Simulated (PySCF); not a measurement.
**CH11NSi3: density, localisation and related maps**

```xyz
16

C    -0.8847    2.1049   -0.5526
N     0.2455    1.2394   -0.3235
Si    0.1531   -0.2148    0.6100
Si   -1.5773   -1.4712   -0.2896
Si    2.2908   -1.0921    0.5487
H    -1.0584    2.7986    0.2788
H    -1.7774    1.4937   -0.6751
H    -0.7371    2.6901   -1.4630
H     1.1043    1.7686   -0.2949
H    -0.1987    0.0906    2.0291
H    -1.7243   -1.3315   -1.7421
H    -1.3646   -2.8999   -0.0360
H    -2.9046   -1.1607    0.2589
H     2.3318   -2.3286    1.3324
H     2.7501   -1.4437   -0.7976
H     3.3441   -0.2344    1.1050
```

Geometry: GFN2-xTB.

Method: PBE0/pcSseg-1, SCF density, gas phase, non-relativistic (PySCF).

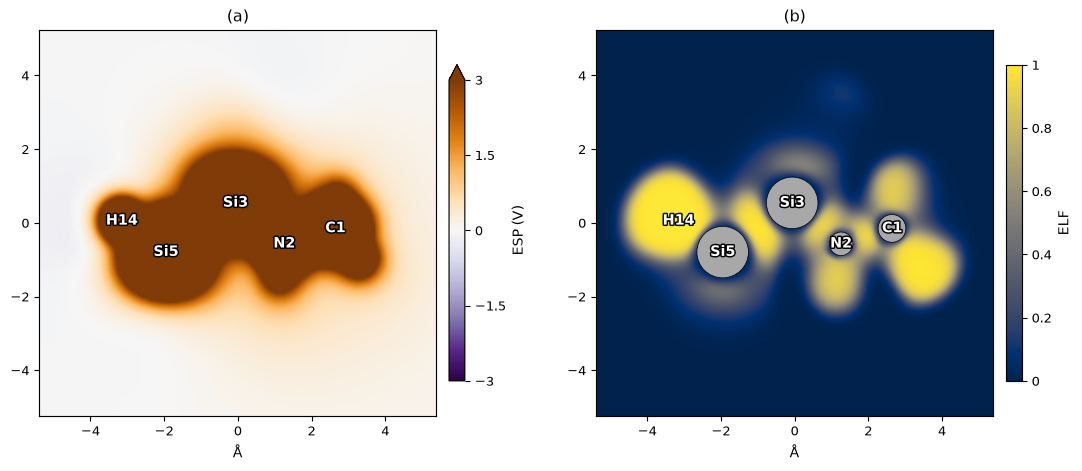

Figure 1. (a) molecular electrostatic potential; (b) electron localisation function on the plane of atoms Si3, Si5 and H14. Grey discs cover the atomic cores in the ELF map.

What do the fields say about this system?

Answer. The section cuts through C, N, Si and H sites. C–N (1.44 Å): the ELF peaks at about 0.90 between the atoms; localised, covalent bonding. Si–N (1.73 Å): the ELF peaks at about 0.90 between the atoms, as expected for a polar covalent bond. Si–Si (2.31 Å): the ELF peaks at about 1 between the atoms: localised, covalent bonding. Si–H (1.46 Å): the ELF climbs to about 1 towards the hydrogen, as it does in any bond to H. The potential has no marked negative region in this plane.

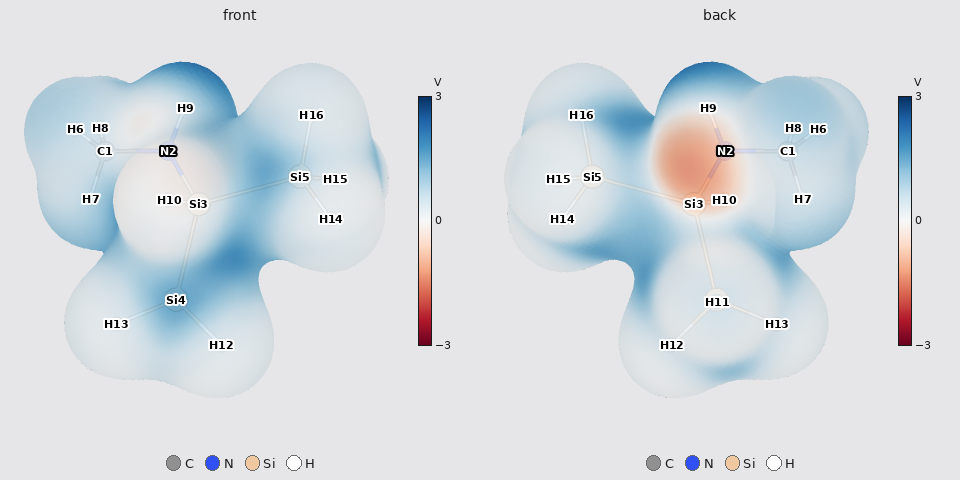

Figure 2. The molecular electrostatic potential painted on the density surface at 0.004 e/bohr³, seen from the front and from behind; the colour scale runs from red (negative) to blue (positive).

Where is the surface potential most negative and most positive?

Answer. The most negative region (about −1.3 V) lies over N2, the most positive (about +2.1 V) over H9. N2 is a likely acceptor of a hydrogen bond.

How polar is the molecule by this calculation?

Answer. Its dipole moment is 1.48 D.

The PBE0/pcSseg-1 NMR shielding run behind this (16 atoms in its input) took 32 s (wall time) on one thread of Arm Neoverse V1, with a peak memory of 0.92 GiB. The host was shared, so the time is rough.
